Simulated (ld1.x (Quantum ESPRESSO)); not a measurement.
**A TM potential for Ag, from input to tests**

Aim: build the potential from the settings below, then test how well it stands in for the atom: other configurations, scattering, ghost states and the plane-wave cutoff that it needs.

Program: ld1.x (Quantum ESPRESSO) 7.5. Reference atom: PBE, scalar-relativistic, spherical and spin-unpolarised. All values are calculated.

### 1 The atom and the settings

Typed settings, in words:

```
element                 : silver (Ag, Z = 47)
type                    : norm-conserving Troullier–Martins (Kleinman–Bylander form)
frozen core             : [Kr]
valence charge          : 11
reference configuration : 4d10 5s0.75 5p0.25
partial waves           : 5s (bound): rc 2.20 bohr; 5p (bound): rc 3.10 bohr; 4d (bound): rc 1.50 bohr
local potential         : the d channel
core correction         : Bessel-smoothed model core inside 1.40 bohr
```

The nodes and maxima of the atom's own shells, from an earlier all-electron run, set the scale for the radii.

All-electron outer shells of the reference configuration (PBE, scalar-relativistic, ld1.x):

```
shell  level (eV)  outermost node (bohr)  outermost maximum (bohr)
   4s      -95.62                   0.44                      0.82
   4p      -59.14                   0.44                      0.87
   4d       -8.00                   0.43                      1.04
   5s       -4.80                   1.11                      2.49
   5p       -1.04                   1.25                      3.76
```

### 2 Generation

The input, Ag.in:

```
 &input
   title='Ag', zed=47., rel=1, dft='PBE', iswitch=3,
   config='[Kr] 4d10 5s0.75 5p0.25',
   nld=3, rlderiv=3.35, eminld=-3.0, emaxld=5.0, deld=0.02
 /
 &inputp
   pseudotype=2, tm=.true., lloc=2,
   nlcc=.true., new_core_ps=.true., rcore=1.40,
   file_pseudopw='Ag.UPF', file_wfcaegen='ae.wfc', file_wfcncgen='nc.wfc', file_beta='beta', file_chi='chi'
 /
3
5S  1  0   0.75   0.00  2.20  2.20  0.0
5P  2  1   0.25   0.00  3.10  3.10  0.0
4D  3  2  10.00   0.00  1.50  1.50  0.0
 &test
   configts(1)='4d10 5s0.75 5p0.25'
 /
```

On the command line:

```console
$ ld1.x < Ag.in > Ag.out
```

Output in Ag.out (without the banner and most projector matrices):

```text
     Program LD1 v.7.5
     --------------------------- All-electron run ----------------------------

     Ag
     scalar relativistic calculation

     atomic number is 47.00
     dft =PBE   lsd =0 sic =0 latt =0  beta=0.20 tr2=1.0E-14
     Exchange-correlation= PBE
                           (   1   4   3   4   0   0   0)
     mesh =1237 r(mesh) =  99.46963 a.u. xmin = -7.00 dx = 0.01250
     1 Ry =  13.60569312 eV, c = 137.03599908

     n l     nl                  e(Ry)          e(Ha)          e(eV)
     1 0     1S 1( 2.00)     -1861.7947      -930.8973    -25331.0068
     2 0     2S 1( 2.00)      -274.1552      -137.0776     -3730.0721
     2 1     2P 1( 6.00)      -245.9087      -122.9544     -3345.7584
     3 0     3S 1( 2.00)       -50.2927       -25.1463      -684.2667
     3 1     3P 1( 6.00)       -41.0154       -20.5077      -558.0425
     4 0     4S 1( 2.00)        -7.0277        -3.5139       -95.6173
     4 1     4P 1( 6.00)        -4.3465        -2.1733       -59.1378
     3 2     3D 1(10.00)       -26.3879       -13.1939      -359.0256
     4 2     4D 1(10.00)        -0.5883        -0.2941        -8.0038
     5 0     5S 1( 0.75)        -0.3526        -0.1763        -4.7973
     5 1     5P 1( 0.25)        -0.0764        -0.0382        -1.0393

     final scf error:  8.6E-15 reached in  27 iterations

     Etot =  -10632.007516 Ry,   -5316.003758 Ha, -144655.831543 eV

     Ekin =   11045.609226 Ry,    5522.804613 Ha,  150283.169488 eV
     Encl =  -25698.031283 Ry,  -12849.015641 Ha, -349639.527498 eV
     Eh   =    4318.551122 Ry,    2159.275561 Ha,   58756.881296 eV
     Exc  =    -298.136581 Ry,    -149.068290 Ha,   -4056.354828 eV

     normalization and overlap integrals

     s(1S/1S) =  1.000000  <r> =   0.0311  <r2> =    0.0013  r(max) =   0.0202
     s(2S/2S) =  1.000000  <r> =   0.1349  <r2> =    0.0215  r(max) =   0.1136
     s(2P/2P) =  1.000000  <r> =   0.1177  <r2> =    0.0169  r(max) =   0.0907
     s(3S/3S) =  1.000000  <r> =   0.3685  <r2> =    0.1554  r(max) =   0.3328
     s(3P/3P) =  1.000000  <r> =   0.3676  <r2> =    0.1569  r(max) =   0.3246
     s(4S/4S) =  1.000000  <r> =   0.9121  <r2> =    0.9433  r(max) =   0.8186
     s(4P/4P) =  1.000000  <r> =   1.0011  <r2> =    1.1501  r(max) =   0.8714
     s(3D/3D) =  1.000000  <r> =   0.3458  <r2> =    0.1425  r(max) =   0.2725
     s(4D/4D) =  1.000000  <r> =   1.4132  <r2> =    2.4852  r(max) =   1.0381
     s(5S/5S) =  1.000000  <r> =   3.1314  <r2> =   11.4495  r(max) =   2.4902
     s(5P/5P) =  1.000000  <r> =   5.3277  <r2> =   34.8333  r(max) =   3.7616

     ------------------------ End of All-electron run ------------------------

     --------------------- Generating NC pseudopotential ---------------------

      Generating local pot.: lloc=2, matching radius rcloc =   1.5000

      Computing core charge for nlcc:

       r > 1.40 : true rho core
      Core charge pseudized with two Bessel functions
      Integrated core pseudo-charge :  10.90

      Wfc   5S  rcut= 2.225  Using Troullier-Martins method

      Wfc   5P  rcut= 3.080  Using Troullier-Martins method

     ------------------- End of pseudopotential generation -------------------

     [... the all-electron block is printed once more ...]


     Computing logarithmic derivative in   3.34050
     Computing logarithmic derivative in   3.34050
     Computing the partial wave expansion
     R is outside the sphere for l=    0 j= 0.00
     R is outside the sphere for l=    1 j= 0.00
       no projector for channel:   2

     ---------------------- Testing the pseudopotential ----------------------

     Ag
     scalar relativistic calculation

     atomic number is 47.00   valence charge is 11.00
     dft =PBE   lsd =0 sic =0 latt =0  beta=0.20 tr2=1.0E-14
     mesh =1237 r(mesh) =  99.46963 xmin = -7.00 dx = 0.01250

     n l     nl             e AE (Ry)        e PS (Ry)    De AE-PS (Ry)
     3 2     4D   1(10.00)       -0.58827       -0.58827        0.00001
     1 0     5S   1( 0.75)       -0.35259       -0.35259        0.00000
     2 1     5P   1( 0.25)       -0.07639       -0.07639       -0.00000

     eps = 8.6E-15  iter = 16

     Etot =  -10632.007516 Ry,   -5316.003758 Ha, -144655.831543 eV
     Etotps =   -94.829859 Ry,     -47.414930 Ha,   -1290.225967 eV

     Ekin =      66.961339 Ry,      33.480669 Ha,     911.055425 eV
     Encl =    -197.591360 Ry,     -98.795680 Ha,   -2688.367411 eV
     Ehrt =      71.340578 Ry,      35.670289 Ha,     970.638009 eV
     Ecxc =     -35.880366 Ry,     -17.940183 Ha,    -488.177243 eV
     (Ecc =     -19.155375 Ry,      -9.577687 Ha,    -260.622154 eV)
     Epseu=       0.339950 Ry,       0.169975 Ha,       4.625253 eV

     ---------------------- End of pseudopotential test ----------------------
```

Wall time 1.7 s (1 thread of Neoverse-V1, shared host). (Generation and the later configuration tests together.)

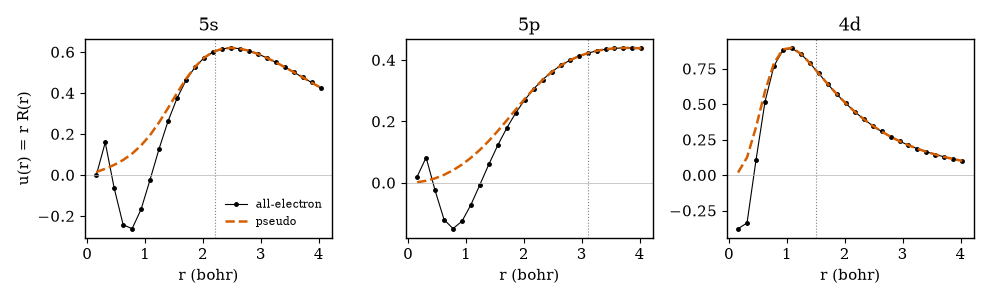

All-electron and pseudo partial waves (5s, 5p, 4d), with the matching radii dotted. The curves join 26 sampled radii, too few to resolve the innermost nodes.

### 3 Configuration tests

The input, Ag.test.in:

```
 &input
   title='Ag', zed=47., rel=1, dft='PBE', iswitch=2,
   config='[Kr] 4d10 5s0.75 5p0.25'
 /
 &test
   file_pseudo='Ag.UPF', nconf=8,
   configts(1)='4d10 5s0.75 5p0.25',
   configts(2)='4d10 5s1 5p0',
   configts(3)='4d10 5s0 5p0',
   configts(4)='4d9 5s0 5p0',
   configts(5)='4d8 5s0 5p0',
   configts(6)='4d7 5s0 5p0',
   configts(7)='4d9 5s1 5p1',
   configts(8)='4d9 5s2 5p0'
 /
```

On the command line:

```console
$ ld1.x < Ag.test.in > Ag.test.out
```

Ag.test.out, the pseudopotential blocks, each with the warnings that came before it:

```text
     ---------------------- Testing the pseudopotential ----------------------

     Ag
     scalar relativistic calculation

     atomic number is 47.00   valence charge is 11.00
     dft =PBE   lsd =0 sic =0 latt =0  beta=0.20 tr2=1.0E-14
     mesh =1237 r(mesh) =  99.46963 xmin = -7.00 dx = 0.01250

     n l     nl             e AE (Ry)        e PS (Ry)    De AE-PS (Ry)
     3 2     4D   1(10.00)       -0.58827       -0.58827        0.00001
     1 0     5S   1( 0.75)       -0.35259       -0.35259        0.00000
     2 1     5P   1( 0.25)       -0.07639       -0.07639       -0.00000

     eps = 5.8E-15  iter = 18

     Etot =  -10632.007516 Ry,   -5316.003758 Ha, -144655.831543 eV
     Etotps =   -94.829859 Ry,     -47.414930 Ha,   -1290.225961 eV

     Ekin =      66.961340 Ry,      33.480670 Ha,     911.055447 eV
     Encl =    -197.591361 Ry,     -98.795681 Ha,   -2688.367423 eV
     Ehrt =      71.340578 Ry,      35.670289 Ha,     970.638007 eV
     Ecxc =     -35.880366 Ry,     -17.940183 Ha,    -488.177244 eV
     (Ecc =     -19.155375 Ry,      -9.577687 Ha,    -260.622154 eV)
     Epseu=       0.339950 Ry,       0.169975 Ha,       4.625252 eV

     ---------------------- End of pseudopotential test ----------------------

     ---------------------- Testing the pseudopotential ----------------------

     Ag
     scalar relativistic calculation

     atomic number is 47.00   valence charge is 11.00
     dft =PBE   lsd =0 sic =0 latt =0  beta=0.20 tr2=1.0E-14
     mesh =1237 r(mesh) =  99.46963 xmin = -7.00 dx = 0.01250

     n l     nl             e AE (Ry)        e PS (Ry)    De AE-PS (Ry)
     3 2     4D   1(10.00)       -0.54707       -0.54733        0.00026
     1 0     5S   1( 1.00)       -0.32373       -0.32357       -0.00017
     2 1     5P   1( 0.00)       -0.05415       -0.05411       -0.00004

     eps = 8.9E-15  iter = 18

     Etot =  -10632.075544 Ry,   -5316.037772 Ha, -144656.757108 eV
     Etotps =   -94.897886 Ry,     -47.448943 Ha,   -1291.151512 eV
     dEtot_ae =      -0.068028 Ry
     dEtot_ps =      -0.068027 Ry,   Delta E=      -0.000001 Ry

     Ekin =      66.809428 Ry,      33.404714 Ha,     908.988576 eV
     Encl =    -197.995516 Ry,     -98.997758 Ha,   -2693.866224 eV
     Ehrt =      71.793101 Ry,      35.896550 Ha,     976.794898 eV
     Ecxc =     -35.914022 Ry,     -17.957011 Ha,    -488.635166 eV
     (Ecc =     -19.155375 Ry,      -9.577687 Ha,    -260.622154 eV)
     Epseu=       0.409123 Ry,       0.204562 Ha,       5.566404 eV

     ---------------------- End of pseudopotential test ----------------------

     ---------------------- Testing the pseudopotential ----------------------

     Ag
     scalar relativistic calculation

     atomic number is 47.00   valence charge is 11.00
     dft =PBE   lsd =0 sic =0 latt =0  beta=0.20 tr2=1.0E-14
     mesh =1237 r(mesh) =  99.46963 xmin = -7.00 dx = 0.01250

     n l     nl             e AE (Ry)        e PS (Ry)    De AE-PS (Ry)
     3 2     4D   1(10.00)       -1.14941       -1.14781       -0.00160
     1 0     5S   1( 0.00)       -0.82952       -0.83135        0.00183
     2 1     5P   1( 0.00)       -0.46274       -0.46408        0.00134

     eps = 1.4E-15  iter = 12

     Etot =  -10631.505396 Ry,   -5315.752698 Ha, -144648.999851 eV
     Etotps =   -94.327001 Ry,     -47.163500 Ha,   -1283.384228 eV
     dEtot_ae =       0.502120 Ry
     dEtot_ps =       0.502858 Ry,   Delta E=      -0.000738 Ry

     Ekin =      67.553382 Ry,      33.776691 Ha,     919.110590 eV
     Encl =    -191.707578 Ry,     -95.853789 Ha,   -2608.314475 eV
     Ehrt =      65.422112 Ry,      32.711056 Ha,     890.113181 eV
     Ecxc =     -35.594917 Ry,     -17.797459 Ha,    -484.293524 eV
     (Ecc =     -19.155375 Ry,      -9.577687 Ha,    -260.622154 eV)

     ---------------------- End of pseudopotential test ----------------------

     Warning: n=2, l=1 expected 0 nodes, found 1
     ---------------------- Testing the pseudopotential ----------------------

     Ag
     scalar relativistic calculation

     atomic number is 47.00   valence charge is 11.00
     dft =PBE   lsd =0 sic =0 latt =0  beta=0.20 tr2=1.0E-14
     mesh =1237 r(mesh) =  99.46963 xmin = -7.00 dx = 0.01250

     n l     nl             e AE (Ry)        e PS (Ry)    De AE-PS (Ry)
     3 2     4D   1( 9.00)       -2.12347       -2.13097        0.00750  !
     1 0     5S   1( 0.00)       -1.52825       -1.52979        0.00154
     2 1     5P   1( 0.00)       -1.05448       -1.05448        0.00000

     eps = 4.2E-15  iter = 17

     Etot =  -10629.880051 Ry,   -5314.940025 Ha, -144626.885902 eV
     Etotps =   -92.699457 Ry,     -46.349728 Ha,   -1261.240362 eV
     dEtot_ae =       2.127465 Ry
     dEtot_ps =       2.130402 Ry,   Delta E=      -0.002937 Ry

     Ekin =      65.413493 Ry,      32.706747 Ha,     889.995916 eV
     Encl =    -179.397450 Ry,     -89.698725 Ha,   -2440.826653 eV
     Ehrt =      55.873368 Ry,      27.936684 Ha,     760.195896 eV
     Ecxc =     -34.588868 Ry,     -17.294434 Ha,    -470.605521 eV
     (Ecc =     -19.155375 Ry,      -9.577687 Ha,    -260.622154 eV)

     ---------------------- End of pseudopotential test ----------------------

     Warning: n=1, l=0 expected 0 nodes, found 1
     ---------------------- Testing the pseudopotential ----------------------

     Ag
     scalar relativistic calculation

     atomic number is 47.00   valence charge is 11.00
     dft =PBE   lsd =0 sic =0 latt =0  beta=0.20 tr2=1.0E-14
     mesh =1237 r(mesh) =  99.46963 xmin = -7.00 dx = 0.01250

     n l     nl             e AE (Ry)        e PS (Ry)    De AE-PS (Ry)
     3 2     4D   1( 8.00)       -3.21492       -3.24309        0.02818  !
     1 0     5S   1( 0.00)       -2.31048       -2.52623        0.21575  !
     2 1     5P   1( 0.00)       -1.74292       -1.74292        0.00000

     eps = 5.6E-15  iter = 19

     Etot =  -10627.219911 Ry,   -5313.609956 Ha, -144590.692866 eV
     Etotps =   -90.022207 Ry,     -45.011104 Ha,   -1224.814525 eV
     dEtot_ae =       4.787604 Ry
     dEtot_ps =       4.807652 Ry,   Delta E=      -0.020047 Ry

     Ekin =      62.235873 Ry,      31.117937 Ha,     846.762194 eV
     Encl =    -165.082707 Ry,     -82.541353 Ha,   -2246.064650 eV
     Ehrt =      46.197016 Ry,      23.098508 Ha,     628.542416 eV
     Ecxc =     -33.372389 Ry,     -16.686195 Ha,    -454.054485 eV
     (Ecc =     -19.155375 Ry,      -9.577687 Ha,    -260.622154 eV)

     ---------------------- End of pseudopotential test ----------------------

     ---------------------- Testing the pseudopotential ----------------------

     Ag
     scalar relativistic calculation

     atomic number is 47.00   valence charge is 11.00
     dft =PBE   lsd =0 sic =0 latt =0  beta=0.20 tr2=1.0E-14
     mesh =1237 r(mesh) =  99.46963 xmin = -7.00 dx = 0.01250

     n l     nl             e AE (Ry)        e PS (Ry)    De AE-PS (Ry)
     3 2     4D   1( 7.00)       -4.40306       -4.46444        0.06138  !
     1 0     5S   1( 0.00)       -3.16250       -3.83204        0.66954  !
     2 1     5P   1( 0.00)       -2.50954       -2.50954        0.00000

     eps = 4.0E-16  iter = 10

     Etot =  -10623.418864 Ry,   -5311.709432 Ha, -144538.976976 eV
     Etotps =   -86.176908 Ry,     -43.088454 Ha,   -1172.496571 eV
     dEtot_ae =       8.588652 Ry
     dEtot_ps =       8.652951 Ry,   Delta E=      -0.064298 Ry

     Ekin =      58.015021 Ry,      29.007510 Ha,     789.334568 eV
     Encl =    -149.024636 Ry,     -74.512318 Ha,   -2027.583464 eV
     Ehrt =      36.811230 Ry,      18.405615 Ha,     500.842295 eV
     Ecxc =     -31.978523 Ry,     -15.989261 Ha,    -435.089970 eV
     (Ecc =     -19.155375 Ry,      -9.577687 Ha,    -260.622154 eV)

     ---------------------- End of pseudopotential test ----------------------

     BEWARE! Errors in PS-KS equations
     ---------------------- Testing the pseudopotential ----------------------

     Ag
     scalar relativistic calculation

     atomic number is 47.00   valence charge is 11.00
     dft =PBE   lsd =0 sic =0 latt =0  beta=0.20 tr2=1.0E-14
     mesh =1237 r(mesh) =  99.46963 xmin = -7.00 dx = 0.01250

     n l     nl             e AE (Ry)        e PS (Ry)    De AE-PS (Ry)
     3 2     4D   1( 9.00)       -0.92072       -1.42216        0.50144  !
     1 0     5S   1( 1.00)       -0.49606       -0.93566        0.43960  !
     2 1     5P   1( 1.00)       -0.15316       -0.15316        0.00000

     eps = 7.4E-15  iter = 25

     Etot =  -10631.445495 Ry,   -5315.722747 Ha, -144648.184856 eV
     Etotps =   -94.080925 Ry,     -47.040463 Ha,   -1280.036199 eV
     dEtot_ae =       0.562021 Ry
     dEtot_ps =       0.748934 Ry,   Delta E=      -0.186913 Ry

     Ekin =      64.596784 Ry,      32.298392 Ha,     878.884023 eV
     Encl =    -186.989337 Ry,     -93.494668 Ha,   -2544.119532 eV
     Ehrt =      62.683978 Ry,      31.341989 Ha,     852.858967 eV
     Ecxc =     -35.015768 Ry,     -17.507884 Ha,    -476.413799 eV
     (Ecc =     -19.155375 Ry,      -9.577687 Ha,    -260.622154 eV)
     Epseu=       0.643418 Ry,       0.321709 Ha,       8.754142 eV

     ---------------------- End of pseudopotential test ----------------------

     ---------------------- Testing the pseudopotential ----------------------

     Ag
     scalar relativistic calculation

     atomic number is 47.00   valence charge is 11.00
     dft =PBE   lsd =0 sic =0 latt =0  beta=0.20 tr2=1.0E-14
     mesh =1237 r(mesh) =  99.46963 xmin = -7.00 dx = 0.01250

     n l     nl             e AE (Ry)        e PS (Ry)    De AE-PS (Ry)
     3 2     4D   1( 9.00)       -0.78718       -0.79770        0.01052  !
     1 0     5S   1( 2.00)       -0.40805       -0.40520       -0.00285
     2 1     5P   1( 0.00)       -0.09034       -0.08866       -0.00167

     eps = 6.5E-15  iter = 13

     Etot =  -10631.775891 Ry,   -5315.887945 Ha, -144652.680124 eV
     Etotps =   -94.592045 Ry,     -47.296023 Ha,   -1286.990339 eV
     dEtot_ae =       0.231625 Ry
     dEtot_ps =       0.237814 Ry,   Delta E=      -0.006189 Ry

     Ekin =      64.228154 Ry,      32.114077 Ha,     873.868559 eV
     Encl =    -193.660379 Ry,     -96.830190 Ha,   -2634.883692 eV
     Ehrt =      69.230145 Ry,      34.615073 Ha,     941.924112 eV
     Ecxc =     -35.404457 Ry,     -17.702228 Ha,    -481.702173 eV
     (Ecc =     -19.155375 Ry,      -9.577687 Ha,    -260.622154 eV)
     Epseu=       1.014491 Ry,       0.507246 Ha,      13.802855 eV

     ---------------------- End of pseudopotential test ----------------------
```

1 test gave no usable energy difference (4d9 5s1 5p1).

Excitation and ionisation energies from 4d10 5s0.75 5p0.25, with the error of the potential. A star marks tests that logged a warning.

| valence configuration | charge | ΔE all-electron (eV) | error AE − PS (meV) |
| --- | --- | --- | --- |
| 4d10 5s1 5p0 | 0 | -0.926 | 0.0 |
| 4d10 5s0 5p0 | +1 | 6.832 | -10 |
| 4d9 5s0 5p0 * | +2 | 28.946 | -40 |
| 4d8 5s0 5p0 * | +3 | 65.139 | -273 |
| 4d7 5s0 5p0 | +4 | 116.855 | -875 |
| 4d9 5s2 5p0 | 0 | 3.151 | -84 |

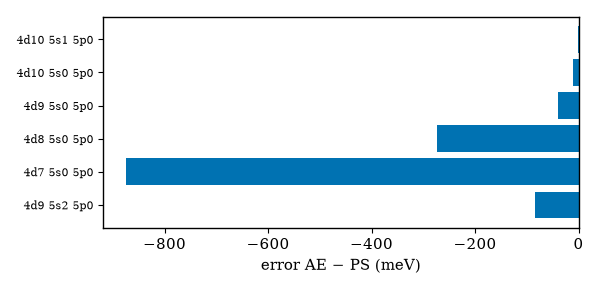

Error of the potential in each test configuration.

### 4 Does it scatter like the atom?

Taken from the files of the generation run. The phase is arctan(r·u′/u) with u = r·R, unwrapped, with energies in Ry. A pole is an energy at which the radial function vanishes at the test radius. The pseudo phase is shifted by a multiple of π to meet the all-electron one at the reference energy. Levels narrower than the energy grid can be missing from the poles. The last column is the largest difference on the grid between −1 and +1 Ry.

```tsv
channel	radius (bohr)	reference (Ry)	poles AE	poles PS	window around the reference with phases within 0.05 rad (Ry)	largest difference near zero (rad)
s	3.34	-0.35	0.39	0.38, 3.88	below 1.6	0.008
p	3.34	-0.08	1.22	-2.99, 1.20	-3.0 to 2.4	0.003
d	3.34	-0.59	-0.53, 2.80	-0.53, 2.81	the whole range	0.001
```

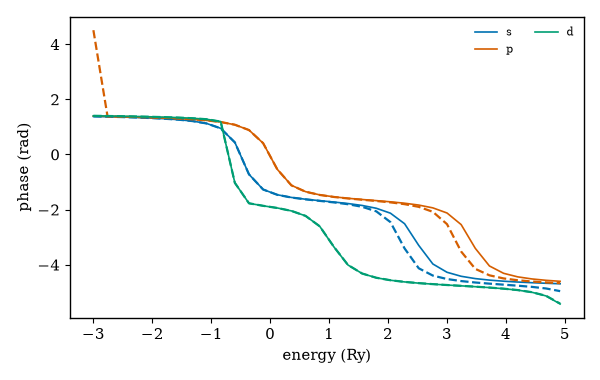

Phases by channel: all-electron solid, pseudo dashed.

### 5 Cutoff and ghost test in a Bessel basis

A separate test, outside the generator: the pseudo-atom's Hamiltonian at the reference potential is diagonalised in spherical Bessel functions j_l(qr) that vanish at 20 bohr, with q² up to the cutoff.

All-electron valence levels (Ry): 5s -0.3526, 5p -0.0764, 4d -0.5883. The lowest levels of each channel (Ry) by cutoff; the last column sums, over occupied levels, occupation times the distance from the level at 400 Ry. A positive value at high cutoff is not a bound level.

```
cutoff (Ry)     s #1     s #2     p #1     p #2     d #1    f #1  Σ f·Δε (mRy)
          8  -2.7998  -0.3486  -0.0761   0.0327   0.0345  0.0891        6231.1
         15  -6.9432  -0.3508  -0.1599  -0.0760   0.0139  0.0891        6022.7
         25  -9.1991  -0.3525  -2.0212  -0.0763  -0.2545  0.0891        3337.9
         40  -9.7675  -0.3526  -2.8192  -0.0763  -0.5251  0.0891         632.2
         50  -9.8019  -0.3526  -2.9481  -0.0763  -0.5728  0.0891         155.1
         70  -9.8057  -0.3526  -2.9802  -0.0763  -0.5877  0.0891           5.6
        100  -9.8072  -0.3526  -2.9809  -0.0763  -0.5882  0.0891           1.1
        110  -9.8075  -0.3526  -2.9811  -0.0763  -0.5882  0.0891           0.7
        140  -9.8077  -0.3526  -2.9814  -0.0763  -0.5883  0.0891           0.1
        400  -9.8077  -0.3526  -2.9815  -0.0763  -0.5883  0.0891           0.0
```

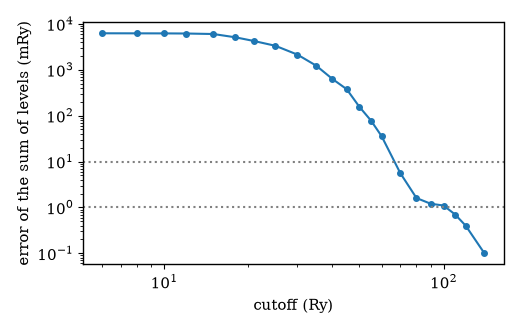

Occupation-weighted error of the valence levels against the cutoff; the dotted lines mark 10 and 1 mRy.

The sum stays within 10 mRy from 70 Ry and within 1 mRy from 110 Ry. The sum leaves out empty levels, which can need more. Ghost test: ghost states, bound below the all-electron valence or empty levels of the same l: s at -133.4 eV, p at -40.6 eV.

### 6 Outcome

```
                                                quantity                                        value
               cutoffs for 10 and 1 mRy, occupied levels                             70 Ry and 110 Ry
                                            bound ghosts              s at -133.44 eV, p at -40.56 eV
                            largest test error (AE − PS)  -875 meV, for 4d7 5s0 5p0 (1 test unsolved)
largest phase difference near zero energy, channels read                                    0.008 rad
```

**Reading.** A bound ghost (s, p) makes it unfit for use: electrons can fall into a state that the atom doesn't have. By total energies transferability is poor: the largest error is 875 meV on 116.9 eV, for 4d7 5s0 5p0. That test lies far up in energy; among those under 40 eV, nearer to bonding, the largest error is 84 meV. Of the tests 1 gave no usable energy difference, which is a warning in itself. The potential is of middling hardness: the looser tolerance needs 70 Ry. The slowest occupied level is 4d: taken alone it needs 70 Ry to come within 1 mRy, against 18 Ry for 5s. Near zero energy the phases of the channels with partial waves agree within 0.008 rad. The pseudo curves have a pole with no partner nearby in the atom's: p at -2.99 Ry.
